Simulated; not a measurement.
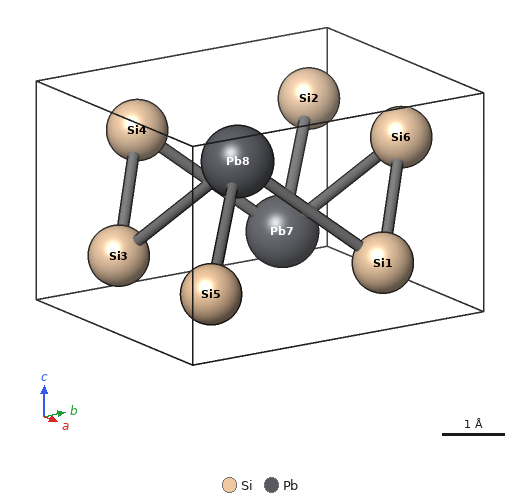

**Figure 1.** The structure as given in the input (ball-and-stick view of the cell of the calculation, seen slightly off an axis; atoms are numbered from 1 in the order of the input).

# Single-point calculation, with input and output: PbSi$_{3}$

- system: PbSi$_{3}$ (8 atoms in the cell)
- method: DFT, PBE, plane waves, PAW, no spin polarisation

The structure was made by swapping elements on the sites of another compound; it need not be a known phase. Figures and captions count atoms from 1; the log counts them from 0 in places.

The input:
```yaml
crystal:
  lattice:
    - [7.3632296413, 0.0, 0.0]
    - [-3.6816148206, 6.3767439232, 0.0]
    - [0.0, 0.0, 3.5901035788]
  atoms:
    - { symbol: Si, position: [0.8635202316, 0.7270404632, 0.25] }
    - { symbol: Si, position: [0.1364797684, 0.8635202316, 0.75] }
    - { symbol: Si, position: [0.2729595368, 0.1364797684, 0.25] }
    - { symbol: Si, position: [0.1364797684, 0.2729595368, 0.75] }
    - { symbol: Si, position: [0.8635202316, 0.1364797684, 0.25] }
    - { symbol: Si, position: [0.7270404632, 0.8635202316, 0.75] }
    - { symbol: Pb, position: [0.3333333333, 0.6666666667, 0.25] }
    - { symbol: Pb, position: [0.6666666667, 0.3333333333, 0.75] }
basis:
  ecutwfc: 420
kpoints:
  mp_grid: { grid: [6, 6, 10] }
hamiltonian:
  xc: pbe
scf:
  occupations: { method: gaussian, width: 0.1 }
  mixing: { algorithm: anderson, beta: 0.3 }
  initial_density: { chi_scale: 0.1 }
output:
  forces: true
  eigenvalues: true
  stress: true
```

Machine: 1 thread of Arm Neoverse V2, 24 GiB of memory available, shared host.

Command:
```bash
dft run input.yaml --threads 1 --pin off --max-ram 2560MiB --backend cpu --events-out ev --progress --plain --runs-dir out
```

The program's output:
```
Engine: dft, aarch64-unknown-linux-gnu
Pseudopotentials: kind: paw
Pseudopotential: Si, paw, valence charge 4, recommended cutoff 420 eV (normal), Si.paw
Pseudopotential: Pb, paw, valence charge 14, recommended cutoff 420 eV (normal), Pb.paw
Functional definition: PBE
  parameter kappa = 0.804
  parameter beta = 0.06672455060314922
  exchange = pbe_x(kappa = kappa, mu = beta*pi^2/3)
  correlation = pbe_c(beta = beta)
Crystal: 8 atoms, lattice volume = 168.568 Å³
Basis set: ecut = 420 eV, 3287 PW (Γ), exchange–correlation on 100×100×48 points (8 copies of the dense FFT grid, shifted against one another)
Bands: 34, of which v1, the nominal top of the filled ones, is band 26 counted from 1 (25 counted from 0)
Symmetry: 24 space group operations
Space group: P63/mmc (ITA 194), of the structure as read, at distance tolerance 5.5e-5 Å
k-points: 42 of 360
Non-local potential: Si, projectors of the file, l = 0: 2, l = 1: 2, l = 2: 2
Non-local potential: Pb, projectors of the file, l = 0: 2, l = 1: 2, l = 2: 2, l = 3: 2
PAW form: soft (Blöchl's): semilocal exchange-correlation on the pseudo side does not see the compensation charge
PAW one-centre angular grid: Si, 110 points (default); XC on 64 Gauss nodes
PAW one-centre angular grid: Pb, 590 points (default); XC on 64 Gauss nodes
Initial density: superposition of atomic densities (chi_scale 0.1, normalization cell, long waves kept (reshape's long-wave potential 0.09 eV rms))
Initial wavefunctions: pseudopotential atomic-orbital guess
Functional: x = pbe(κ = 0.804, μ = 0.2195149727645171), c = pbe(β = 0.06672455060314922)
SCF iter   1: F=—  HF=-27627.594703 eV  |F-HF|=—  |Δ(HF+E_count)|=         —  Δρ=3.94e-2  dr2=1.59e1  ethr=3.10e-3  ⟨swp⟩=7.9  Hψ=7534  notcnv=0
preconditioner: auto → Kerker (q_TF=auto, 2.243 Å⁻¹)  [metal: Δε(μ)=0.004 eV  Ē_g=10.833 eV  σ=0.100 eV  W_gap=0.02  n_scr=32 (ndim 8)  ℏωp=20.6 eV  f_vac=0.000  D(μ)=4.31/eV (n_scr^D=32)]
SCF iter   2: F=—  HF=-27626.175454 eV  |F-HF|=—  |Δ(HF+E_count)|=    1.42e0  Δρ=2.98e-2  dr2=9.00e0  ethr=3.10e-3  ⟨swp⟩=3.0  Hψ=2162  notcnv=0  defer=96  κ⁻¹=1.0e0(r=1)
SCF iter   3: F=—  HF=-27624.268069 eV  |F-HF|=—  |Δ(HF+E_count)|=    1.91e0  Δρ=7.53e-3  dr2=1.52e-1  ethr=3.10e-3  ⟨swp⟩=4.3  Hψ=3534  notcnv=0  defer=97  κ⁻¹=1.3e-4(r=2)
SCF iter   4: F=—  HF=-27624.237768 eV  |F-HF|=—  |Δ(HF+E_count)|=   3.03e-2  Δρ=5.35e-3  dr2=4.54e-2  ethr=2.93e-4  ⟨swp⟩=3.2  Hψ=2229  notcnv=0  defer=80  κ⁻¹=8.5e-5(r=3)
SCF iter   5: F=—  HF=-27624.225656 eV  |F-HF|=—  |Δ(HF+E_count)|=   1.21e-2  Δρ=1.52e-3  dr2=6.86e-3  ethr=8.72e-5  ⟨swp⟩=2.0  Hψ=2504  notcnv=0  defer=80  κ⁻¹=2.5e-6(r=4)
SCF iter   6: F=—  HF=-27624.227823 eV  |F-HF|=—  |Δ(HF+E_count)|=   2.17e-3  Δρ=1.42e-3  dr2=1.62e-2  ethr=1.32e-5  ⟨swp⟩=2.0  Hψ=2449  notcnv=0  defer=80  κ⁻¹=7.3e-7(r=5)
SCF iter   7: F=—  HF=-27624.224517 eV  |F-HF|=—  |Δ(HF+E_count)|=   3.31e-3  Δρ=3.54e-4  dr2=3.14e-4  ethr=1.32e-5  ⟨swp⟩=2.0  Hψ=1777  notcnv=0  defer=80  κ⁻¹=2.7e-7(r=6)
SCF iter   8: F=—  HF=-27624.224545 eV  |F-HF|=—  |Δ(HF+E_count)|=   2.73e-5  Δρ=1.72e-4  dr2=1.93e-4  ethr=6.04e-7  ⟨swp⟩=2.0  Hψ=2454  notcnv=0  defer=80  κ⁻¹=3.5e-8(r=7)
SCF iter   9: F=—  HF=-27624.224509 eV  |F-HF|=—  |Δ(HF+E_count)|=   3.52e-5  Δρ=6.15e-5  dr2=5.77e-6  ethr=3.71e-7  ⟨swp⟩=2.0  Hψ=1712  notcnv=0  defer=80  κ⁻¹=1.2e-8(r=7)
SCF iter  10: F=—  HF=-27624.224595 eV  |F-HF|=—  |Δ(HF+E_count)|=   8.52e-5  Δρ=2.92e-5  dr2=4.84e-6  ethr=1.11e-8  ⟨swp⟩=2.0  Hψ=2099  notcnv=0  defer=83  κ⁻¹=1.1e-8(r=7)
SCF iter  11: F=—  HF=-27624.224590 eV  |F-HF|=—  |Δ(HF+E_count)|=   4.09e-6  Δρ=9.96e-6  dr2=2.01e-7  ethr=9.31e-9  ⟨swp⟩=3.0  Hψ=2581  notcnv=0  defer=83  κ⁻¹=3.1e-8(r=7)
SCF iter  12: F=-27624.224590 eV  HF=-27624.224590 eV  |F-HF|=6.96e-9  |Δ(HF+E_count)|=   3.46e-7  Δρ=2.59e-6  dr2=5.94e-9  ethr=1.92e-10  ⟨swp⟩=13.5  Hψ=7674  notcnv=0
SCF 1 converged in 12 iterations: F = -27624.224590 eV  dr2 = 5.94e-9
  greatest PAW one-centre occupation: 0.979 electrons in one spin orbital (limit 2), on the Pb atom at site 7 (counted from 0), in its partial waves of l = 2
```

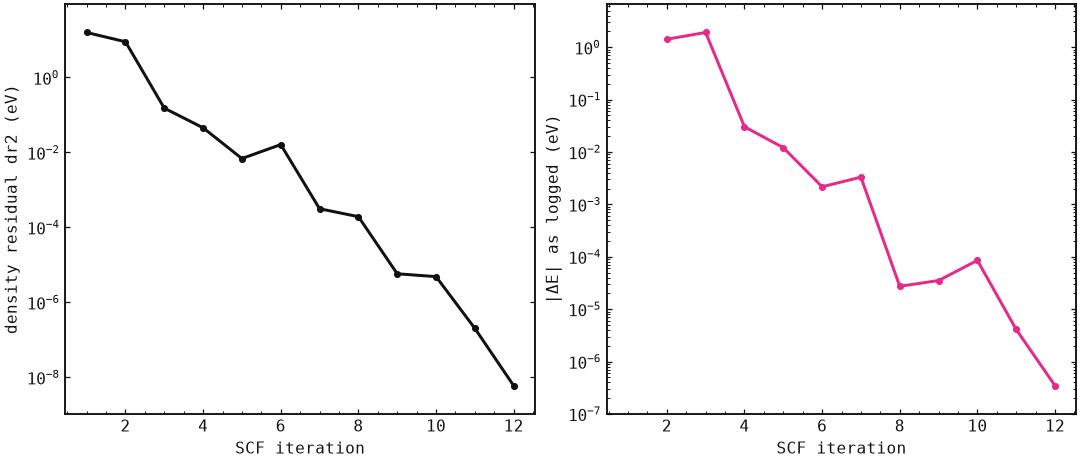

**Figure 2.** Convergence of the self-consistent field: density residual dr2 and size of the energy change against the SCF iteration. The residual comes down, with one marked jump up, by a factor of about 2.5, at step 6.

```
SCF converged after 12 iterations
Stability not checked: this state was not tested for a lower state beside it, because the mixer in use, unlike msr1, does not test its closes by its own steps (another_mixer; see scf.mixing.algorithm and scf.lower_state_search)
Free energy (F): -27624.224590 eV
Harris-Foulkes:  -27624.224590 eV  (|F-HF|=6.96e-9)
Internal energy: -27624.209131 eV  (E = F + TS)
E sigma→0 (E₀):  -27624.216861 eV
Entropy (-TS):   -0.015459 eV (-1.932 meV/atom)
Fermi energy:    8.815608 eV
--- Per-component energies (eV) ---
  E_band       = -46.020783
  E_kinetic    = 815.344638
  E_local      = -2569.394247  (includes V_loc(G=0)·N_el)
  E_nonlocal   = 854.220052
  E_hartree    = 1040.607233
  E_xc         = -772.445238
  E_vxc        = -545.023319  (∫ρ·V_xc dr)
  E_paw        = -23885.476166  (= ΣΔE_a)
  E_vpaw       = -682.384091  (= ΣTr[D̂ρ^β])
  E_aug_tail   = 0.000139  (compensation charges beyond the density's cutoff)
  E_ewald      = -3107.065543
  E_smearing   = -0.015459  (= −TS)
  E_closure    = 0.000000  (closes the sum)
  Σ components = -27624.224590   (vs F -27624.224590, Δ=0.00e0)
--- Forces (eV/Å), atoms counted from 1 ---
  atom   1  Si     0.00000000     0.00268170     0.00000000
  atom   2  Si    -0.00232242     0.00134085     0.00000000
  atom   3  Si    -0.00232242    -0.00134085     0.00000000
  atom   4  Si    -0.00000000    -0.00268170     0.00000000
  atom   5  Si     0.00232242    -0.00134085     0.00000000
  atom   6  Si     0.00232242     0.00134085     0.00000000
  atom   7  Pb    -0.00000000     0.00000000     0.00000000
  atom   8  Pb     0.00000000    -0.00000000     0.00000000
  max |Σ_I F_I| component: 3.26e-17 eV/Å
--- Stress (GPa, compression-positive) ---
       -0.012113      -0.000000       0.000000
       -0.000000      -0.012113       0.000000
        0.000000       0.000000       0.015132
  P = ⅓ Tr σ = -0.0030 GPa (-0.030 kbar)
--- Band table (eV; the first three rows and the last of 42) ---
  k-point 0: bands = ["-8.2440", "-8.2417", "-8.1604", "-8.1604", "-8.1561", "-8.1561", "-8.1119", "-8.1119", "-8.1055", "-8.1055", "-4.0006", "-1.0219", "-1.0219", "-0.4370", "-0.4245", "1.9114", "1.9114", "6.1565", "7.1082", "7.2167", "7.4160", "7.4160", "7.8043", "8.5194", "8.5194", "9.2895", "9.2895", "10.0791", "10.2185", "10.2185", "12.0780", "12.0780", "12.1167", "12.3455"]
  k-point 1: bands = ["-8.2239", "-8.2218", "-8.1599", "-8.1599", "-8.1550", "-8.1550", "-8.1193", "-8.1193", "-8.1142", "-8.1142", "-3.8865", "-0.9112", "-0.9112", "-0.3306", "-0.3193", "2.0276", "2.0276", "4.8737", "7.0995", "7.3205", "7.4396", "7.4396", "7.5311", "7.5311", "8.7269", "9.4187", "9.4187", "9.9545", "10.7686", "10.7686", "10.8197", "10.8197", "11.2664", "11.8657"]
  k-point 2: bands = ["-8.1715", "-8.1699", "-8.1614", "-8.1614", "-8.1526", "-8.1526", "-8.1365", "-8.1365", "-8.1358", "-8.1358", "-3.5445", "-0.5801", "-0.5801", "-0.0154", "-0.0114", "2.3708", "2.3708", "3.1482", "5.8395", "5.8395", "6.9021", "7.6319", "7.7758", "7.8480", "7.8480", "9.1038", "9.1038", "9.7738", "9.7738", "9.9271", "11.0386", "11.3028", "11.3028", "12.5123"]
  k-point 41: bands = ["-8.1975", "-8.1975", "-8.1975", "-8.1975", "-8.1447", "-8.1447", "-8.1446", "-8.1446", "-8.0335", "-8.0335", "-0.8202", "-0.8202", "0.3700", "0.3700", "1.1575", "1.1575", "2.4130", "2.4130", "4.5584", "4.5584", "6.1201", "6.1201", "6.7614", "6.7614", "7.5059", "7.5059", "8.3910", "8.3910", "9.5445", "9.5445", "10.0346", "10.0346", "10.3402", "10.3402"]
```

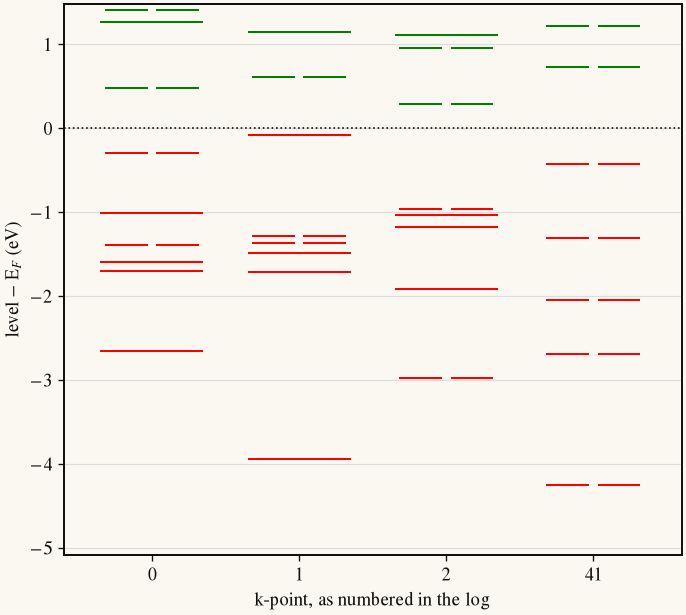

**Figure 3.** Kohn–Sham levels near the Fermi level (dotted) at the few k-points that the log prints; levels within 0.02 eV of each other stand side by side. The system is metallic on the full mesh.

Summary:

```csv
quantity,value
outcome,converged
space group (tolerance 0.01 Å),P6₃/mmc (194)
electrons treated,52
free energy,−27624.2246 eV
Fermi energy,8.816 eV
gap on the k-point mesh,none (metallic)
pressure,0.00 GPa
largest force (length of the vector),0.003 eV/Å
wall time,18 s
peak memory,0.47 GiB
```

Notes:

Settings chosen away from the usual ones: scf.mixing.algorithm set to anderson; scf.mixing.beta set to 0.3; scf.initial_density.chi_scale set to 0.1. Spin–orbit coupling is left out, which matters for Pb.
